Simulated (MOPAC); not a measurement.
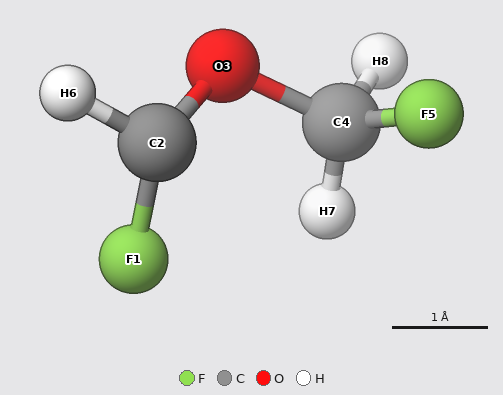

*The structure (ball-and-stick view, seen at a tilt; atoms are numbered from 1 in the order of the input).*

Property calculation of C2H3F2O

System: C2H3F2O, multiplicity 2.
Method: PM6-ORG, unrestricted, dispersion built in, COSMO solvent acetone (MOPAC 23.2.5).

The atoms were displaced at random from an optimised geometry.

The input (run.mop)
```
DOUBLET UHF EPS=20.5 ESP MULLIK MULLIK 1SCF PM6-ORG THREADS=1 AUX(PRECISION=6)
job C2H3F2O
F[CH]OCF
F
C 1 r2
O 2 r3 1 a3
C 3 r4 2 a4 1 d4
F 4 r5 3 a5 2 d5
H 2 r6 3 a6 4 d6
H 4 r7 5 a7 3 d7
H 4 r8 7 a8 5 d8

r2 1.351004
r3 1.338398
a3 114.364680
r4 1.435211
a4 111.005840
d4 -56.935950
r5 1.198681
a5 118.063520
d5 -82.042890
r6 1.123446
a6 109.104560
d6 176.698590
r7 1.038435
a7 116.233570
d7 -135.222100
r8 1.136444
a8 104.837550
d8 108.326880
```

Command:
```bash
mopac run.mop
```

The program's output
```
MOPAC v23.2.5
PM6-ORG CALCULATION RESULTS

 *  PM6-ORG    - The PM6-ORG Hamiltonian to be used
 *  DOUBLET    - SPIN STATE DEFINED AS A DOUBLET
 *  ESP        - ELECTROSTATIC POTENTIAL CALCULATION
 *  UHF        - UNRESTRICTED HARTREE-FOCK CALCULATION
 *  EPS=20.5   - USE COSMO IMPLICIT SOLVATION MODEL
 *  1SCF       - DO 1 SCF AND THEN STOP
 *  THREADS=1  - MULTI-THREADING NOT USED
 *  AUX        - OUTPUT AUXILIARY INFORMATION
 *  MULLIK     - THE MULLIKEN ANALYSIS TO BE PERFORMED
DOUBLET UHF EPS=20.5 ESP MULLIK MULLIK 1SCF PM6-ORG THREADS=1 AUX(PRECISION=6) SYMMETRY
 job C2H3F2O
 F[CH]OCF
  ATOM    CHEMICAL      BOND LENGTH      BOND ANGLE     TWIST ANGLE
 NUMBER    SYMBOL       (ANGSTROMS)      (DEGREES)       (DEGREES)
   (I)                     NA:I           NB:NA:I       NC:NB:NA:I       NA    NB    NC
     1       F          0.00000000       0.0000000       0.0000000        0     0     0
     2       C          1.35100400  *    0.0000000       0.0000000        1     0     0
     3       O          1.33839800  *  114.3646800  *    0.0000000        2     1     0
     4       C          1.43521100  *  111.0058400  *  -56.9359500  *     3     2     1
     5       F          1.19868100  *  118.0635200  *  -82.0428900  *     4     3     2
     6       H          1.12344600  *  109.1045600  *  176.6985900  *     2     3     4
     7       H          1.03843500  *  116.2335700  * -135.2221000  *     4     5     3
     8       H          1.13644400  *  104.8375500  *  108.3268800  *     4     7     5

          CARTESIAN COORDINATES

    NO.       ATOM           X           Y           Z

     1         F          0.0000      0.0000      0.0000
     2         C          1.3510      0.0000      0.0000
     3         O          1.9032      1.2192      0.0000
     4         C          1.4495      1.9894     -1.1229
     5         F          1.9885      1.8172     -2.1796
     6         H          1.7727     -0.5946      0.8548
     7         H          0.4124      2.0394     -1.1393
     8         H          1.7890      3.0544     -0.9178

           Empirical Formula: C2 H3 O F2  =     8 atoms

      MOLECULAR POINT GROUP   :   C1

           Keyword ESP used with a UHF calculation.
           By default, UHF is used for odd-electron systems.
           ESP does not work with UHF.
           To correct this fault, add RHF to the keyword line, and re-run.

          ESP used with a UHF system.  Add keyword RHF and re-run

 *                                                                            *
 *     Error and normal termination messages reported in this calculation     *
 *                                                                            *
 * ESP used with a UHF system.  Add keyword RHF and re-run                    *
 * JOB ENDED NORMALLY                                                         *
 *                                                                            *

 TOTAL JOB TIME:             0.00 SECONDS

 == MOPAC DONE ==
```

Outcome

| quantity | value |
| --- | --- |
| outcome | refused by the program |
| hardware | 1 thread of Arm Neoverse N1, 54 GiB of memory available, shared host |

Diagnosis

The program refused the input: “ESP used with a UHF system.  Add keyword RHF and re-run”
